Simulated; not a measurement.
Single-point calculation, with input and output: MoS

System: MoS (2 atoms in the cell).
Method: DFT r2SCAN+U, scalar-relativistic, plane waves, PAW, Ueff = 4.38 eV on Mo d, no spin polarisation.

The structure was built on a prototype by a generator; it need not be a known phase. It belongs to a series of runs on one base structure; here: no spin polarisation. Figures and captions count atoms from 1; the log counts them from 0 in places.

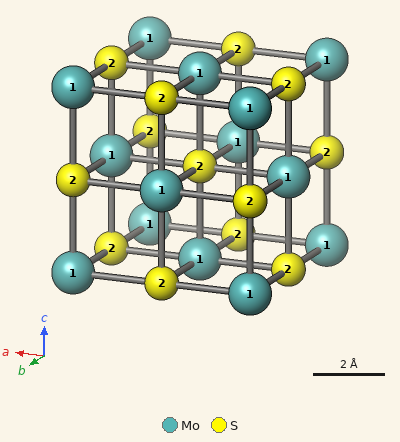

*The structure (ball-and-stick view of the cell 4 times as large as that of the calculation, set on its symmetry axes, seen at an oblique angle; atoms are numbered from 1 in the order of the input). An atom can appear more than once, as a periodic image.*

Near neighbours in the periodic cell (some may lie outside the picture): Mo has 6 S at 2.73 Å; S has 6 Mo at 2.73 Å.

### Input file
```yaml
crystal:
  lattice:
    - [0.0, 2.7339415185, 2.7339415185]
    - [2.7339415185, 0.0, 2.7339415185]
    - [2.7339415185, 2.7339415185, 0.0]
  atoms:
    - { symbol: Mo, position: [0.0, 0.0, 0.0] }
    - { symbol: S, position: [0.5, 0.5, 0.5] }
basis:
  ecutwfc: 500
kpoints:
  mp_grid: { grid: [14, 14, 14] }
hamiltonian:
  xc: r2scan
  hubbard: { sites: [{ species: Mo, l: d, u_eff: 4.38 }] }
scf:
  occupations: { method: gaussian, width: 0.1 }
output:
  forces: true
  stress: true
  eigenvalues: true
  write_density: true
  write_potential: true
  elf: true
  volumetric_format: npy
```

Launched with:
```bash
dft run input.yaml --threads 1 --pin off --max-ram 2560MiB --backend cpu --events-out ev --progress --plain --runs-dir out
```

### What the program printed
```
Mo: projections on atomic orbitals take those of the free atom [Ar 3d10] 4s2 4p6 4d5 5s1, of charge +0.00 (hamiltonian.pseudopotentials.projection_atoms); the dataset's partial waves leave at most 6.0e-6 of an orbital's norm unspanned inside its sphere
S: projections on atomic orbitals take those of the free atom [Ne] 3s2 3p4, of charge +0.00 (hamiltonian.pseudopotentials.projection_atoms); the dataset's partial waves leave at most 1.6e-7 of an orbital's norm unspanned inside its sphere
Engine: dft, x86_64-unknown-linux-gnu
Pseudopotentials: kind: paw
Pseudopotential: Mo, paw, valence charge 14, recommended cutoff 500 eV (meta_gga), Mo.paw
Pseudopotential: S, paw, valence charge 6, recommended cutoff 500 eV (meta_gga), S.paw
Functional definition: r2SCAN
  parameter k0 = 0.174
  parameter k1 = 0.065
  parameter a1 = 4.9479
  exchange = r2scan_x(k0 = k0, k1 = k1, a1 = a1)
  correlation = r2scan_c
Crystal: 2 atoms, lattice volume = 40.869 Å³
Basis set: ecut = 500 eV, 1037 PW (Γ), exchange–correlation on 120×120×120 points (64 copies of the dense FFT grid, shifted against one another)
Bands: 14, of which v1, the nominal top of the filled ones, is band 10 counted from 1 (9 counted from 0)
Symmetry: 48 space group operations
Space group: Fm-3m (ITA 225), of the structure as read, at distance tolerance 3.4e-5 Å
k-points: 104 of 2744
Non-local potential: Mo, projectors of the file, l = 0: 3, l = 1: 2, l = 2: 2, l = 3: 1
Non-local potential: S, projectors of the file, l = 0: 2, l = 1: 2, l = 2: 2
PAW form: soft (Blöchl's): semilocal exchange-correlation on the pseudo side does not see the compensation charge
PAW frozen core: Mo, regenerated for the run's functional (the file was generated under x = pbe(κ = 0.804, μ = 0.2195149727645171), c = pbe(β = 0.06672455060314922))
PAW frozen core: S, regenerated for the run's functional (the file was generated under x = pbe(κ = 0.804, μ = 0.2195149727645171), c = pbe(β = 0.06672455060314922))
PAW one-centre angular grid: Mo, 590 points (default); XC on 160 Gauss nodes
PAW one-centre angular grid: S, 302 points (default); XC on 160 Gauss nodes
Initial density: superposition of atomic densities (chi_scale 0.1, normalization cell, long waves kept (reshape's long-wave potential 0.00 eV rms))
Initial wavefunctions: pseudopotential atomic-orbital guess
Functional: x = r2scan, c = r2scan; τ floored in thin density (d = 2e-4 eV/Å³)
SCF iter   1: F=—  HF=-5866.780236 eV  |F-HF|=—  |Δ(HF+E_count)|=         —  Δρ=5.17e-2  dr2=1.83e0  dr2_τ=1.11e-1  ethr=3.10e-3  ⟨swp⟩=5.0  Hψ=7974  notcnv=0
preconditioner: auto → Kerker (q_TF=auto, 2.422 Å⁻¹)  [metal: Δε(μ)=0.027 eV  Ē_g=7.460 eV  σ=0.100 eV  W_gap=0.15  n_scr=14 (ndim 8)  ℏωp=20.1 eV  f_vac=0.000  D(μ)=4.04/eV (n_scr^D=58)]
SCF iter   2: F=—  HF=-5866.626411 eV  |F-HF|=—  |Δ(HF+E_count)|=   1.54e-1  Δρ=3.11e-2  dr2=2.17e-1  dr2_τ=4.96e-2  ethr=3.10e-3  ⟨swp⟩=2.5  Hψ=3235  notcnv=0
SCF iter   3: F=—  HF=-5867.109471 eV  |F-HF|=—  |Δ(HF+E_count)|=   4.83e-1  Δρ=2.49e-2  dr2=7.32e-2  dr2_τ=6.72e-3  ethr=1.08e-3  ⟨swp⟩=2.0  Hψ=2180  notcnv=0
SCF iter   4: F=—  HF=-5867.380565 eV  |F-HF|=—  |Δ(HF+E_count)|=   2.71e-1  Δρ=5.59e-3  dr2=1.13e-2  dr2_τ=8.70e-4  ethr=3.66e-4  ⟨swp⟩=3.0  Hψ=3327  notcnv=0
SCF iter   5: F=—  HF=-5867.382184 eV  |F-HF|=—  |Δ(HF+E_count)|=   1.62e-3  Δρ=2.44e-3  dr2=1.16e-3  dr2_τ=1.10e-4  ethr=5.66e-5  ⟨swp⟩=2.1  Hψ=1979  notcnv=0
SCF iter   6: F=—  HF=-5867.383191 eV  |F-HF|=—  |Δ(HF+E_count)|=   1.01e-3  Δρ=3.96e-4  dr2=2.72e-5  dr2_τ=3.01e-6  ethr=5.81e-6  ⟨swp⟩=2.9  Hψ=2534  notcnv=0
SCF iter   7: F=—  HF=-5867.383256 eV  |F-HF|=—  |Δ(HF+E_count)|=   6.47e-5  Δρ=7.17e-5  dr2=3.28e-6  dr2_τ=2.01e-7  ethr=1.36e-7  ⟨swp⟩=2.6  Hψ=2490  notcnv=0
SCF iter   8: F=—  HF=-5867.383256 eV  |F-HF|=—  |Δ(HF+E_count)|=   5.07e-7  Δρ=1.86e-5  dr2=1.47e-7  dr2_τ=6.53e-9  ethr=1.64e-8  ⟨swp⟩=2.2  Hψ=1811  notcnv=0
SCF iter   9: F=-5867.383256 eV  HF=-5867.383256 eV  |F-HF|=7.55e-10  |Δ(HF+E_count)|=   8.19e-8  Δρ=3.90e-6  dr2=5.87e-9  dr2_τ=5.78e-10  ethr=5.00e-10  ⟨swp⟩=8.6  Hψ=9381  notcnv=0
SCF 1 converged in 9 iterations: F = -5867.383256 eV  dr2 = 5.87e-9
  greatest PAW one-centre occupation: 0.996 electrons in one spin orbital (limit 2), on the Mo atom at site 0 (counted from 0), in its partial waves of l = 0
```

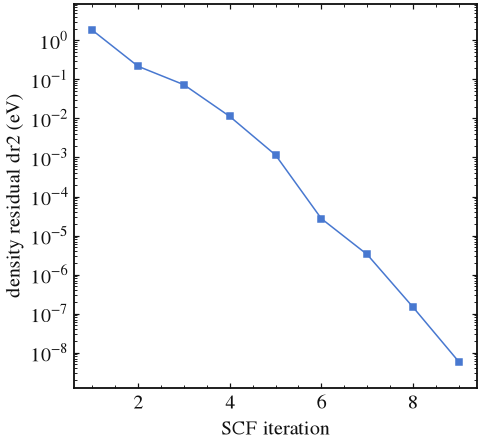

*Convergence of the self-consistent field: density residual dr2 against the SCF iteration.*

The residual falls at every step.

```
SCF converged after 9 iterations
Free energy (F): -5867.383256 eV
Harris-Foulkes:  -5867.383256 eV  (|F-HF|=7.55e-10)
Internal energy: -5867.354560 eV  (E = F + TS)
E sigma→0 (E₀):  -5867.368908 eV
Entropy (-TS):   -0.028697 eV (-14.348 meV/atom)
Fermi energy:    10.639125 eV
--- Per-component energies (eV) ---
  E_band       = -183.279528
  E_kinetic    = 540.713296
  E_local      = -1279.571415  (includes V_loc(G=0)·N_el)
  E_nonlocal   = 173.902031
  E_hartree    = 428.769581
  E_xc         = -265.701292
  E_vxc        = -342.928022  (∫ρ·V_xc dr)
  E_hubbard    = 4.094009  (on-site DFT+U / exact-exchange correction)
  E_vhub       = -2.849099  (the Hubbard potential's part of the band-sum identity)
  E_paw        = -3827.557248  (= ΣΔE_a)
  E_vpaw       = -150.531108  (= ΣTr[D̂ρ^β])
  E_aug_tail   = 0.000002  (compensation charges beyond the density's cutoff)
  E_vtau       = 20.446934  (kinetic-family band-sum trace: ∫τ·v_τ [+ j·A + Jᵃ·Aᵃ] dr)
  E_ewald      = -1641.672553
  E_core_change = -0.330970  (= ΣΔE_core)
  E_smearing   = -0.028697  (= −TS)
  E_closure    = -0.000000  (closes the sum)
  Σ components = -5867.383256   (vs F -5867.383256, Δ=0.00e0)
--- Forces (eV/Å), atoms counted from 1 ---
  atom   1  Mo    -0.00000000     0.00000000    -0.00000000
  atom   2  S      0.00000000    -0.00000000    -0.00000000
  max |Σ_I F_I| component: 6.18e-30 eV/Å
--- Stress (GPa, compression-positive) ---
      -18.522907       0.000000      -0.000000
       -0.000000     -18.522907       0.000000
        0.000000      -0.000000     -18.522907
  P = ⅓ Tr σ = -18.5229 GPa (-185.229 kbar)
--- Band table (eV; the first three rows and the last of 104) ---
  k-point 0: bands = ["-52.0694", "-25.3831", "-25.3831", "-25.3831", "-3.6625", "8.7120", "8.7120", "8.7120", "8.9389", "8.9389", "8.9389", "11.7902", "11.7902", "13.3810"]
  k-point 1: bands = ["-52.0693", "-25.3860", "-25.3834", "-25.3834", "-3.6189", "8.1283", "8.4561", "8.4561", "9.1188", "9.1188", "9.2906", "11.9925", "11.9925", "13.6751"]
  k-point 2: bands = ["-52.0689", "-25.3940", "-25.3844", "-25.3844", "-3.4934", "7.2875", "8.0610", "8.0610", "9.3578", "9.3578", "9.5846", "12.5170", "12.5170", "14.3907"]
  k-point 103: bands = ["-52.0646", "-25.4220", "-25.4155", "-25.4036", "-2.4934", "6.0215", "6.2475", "6.6054", "9.8631", "10.3617", "10.7136", "13.0484", "13.3537", "17.2022"]
Occupation matrices written to [file]
```

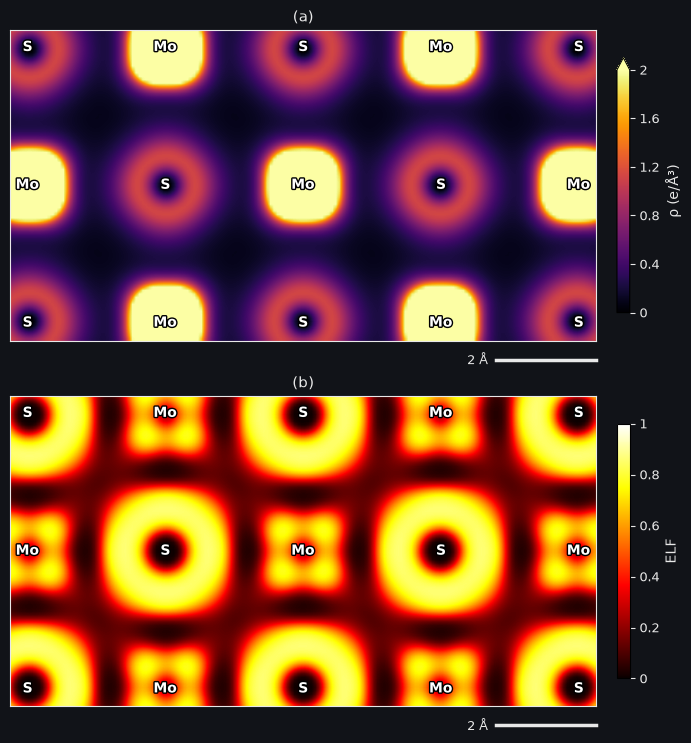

*(a) valence electron density; (b) electron localisation function on the (001) plane of the conventional cell.*

Atoms in the plane: Mo and S. Mo–S (2.73 Å): ρ is about 0.25 e/Å³ halfway; the ELF is about 0.25 at the midpoint. Away from the nuclei the density in this plane falls to 0.09 e/Å³ at its lowest. The strong features right at Mo lie inside the PAW spheres (semicore, d or f shells) and say nothing about bonding. In a PAW calculation such maps are meaningful between the atoms, not at the nuclei.

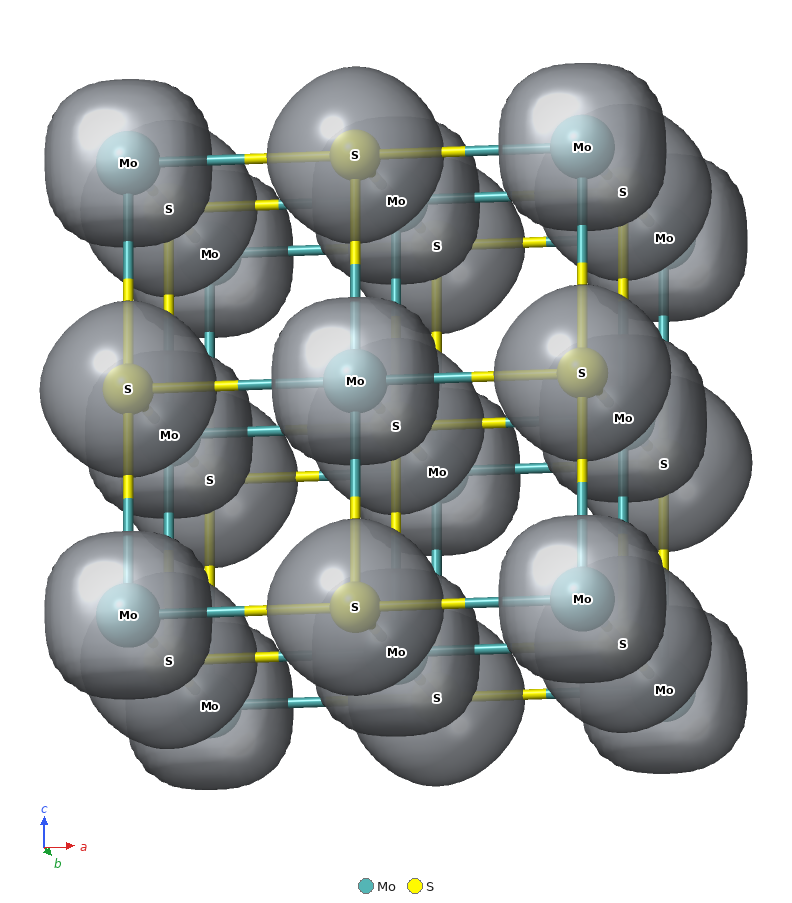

*Isosurface of the valence pseudo-density at 0.5 e/Å³ (grey), seen at an oblique angle. Sticks mark near contacts. The outline is the cell set on symmetry axes.*

At this value the density breaks into separate islands; it holds about 70 % of the electrons treated as valence (semicore included). It is pinched off along the Mo–S (2.73 Å) contacts. On the grid the lowest density along these lines, outside the cores, is 0.23 e/Å³ (Mo–S, 2.73 Å).

### Key numbers

```json
{"quantity": "outcome", "value": "converged"}
{"quantity": "space group (tolerance 0.01 Å)", "value": "Fm-3m (225)"}
{"quantity": "electrons treated", "value": "20"}
{"quantity": "free energy", "value": "−5867.3833 eV"}
{"quantity": "Fermi energy", "value": "10.639 eV"}
{"quantity": "gap on the k-point mesh", "value": "none (metallic)"}
{"quantity": "pressure", "value": "−18.52 GPa"}
{"quantity": "largest force (length of the vector)", "value": "under 0.001 eV/Å"}
{"quantity": "hardware", "value": "1 thread of Intel Xeon @ 2.50GHz (Skylake/Cascade Lake), 189 GiB of memory available, shared host"}
{"quantity": "wall time", "value": "26 s"}
{"quantity": "peak memory", "value": "0.54 GiB"}
```

### Notes

The cell is under a tension of 18.5 GPa at this level, so it is not at its equilibrium volume.
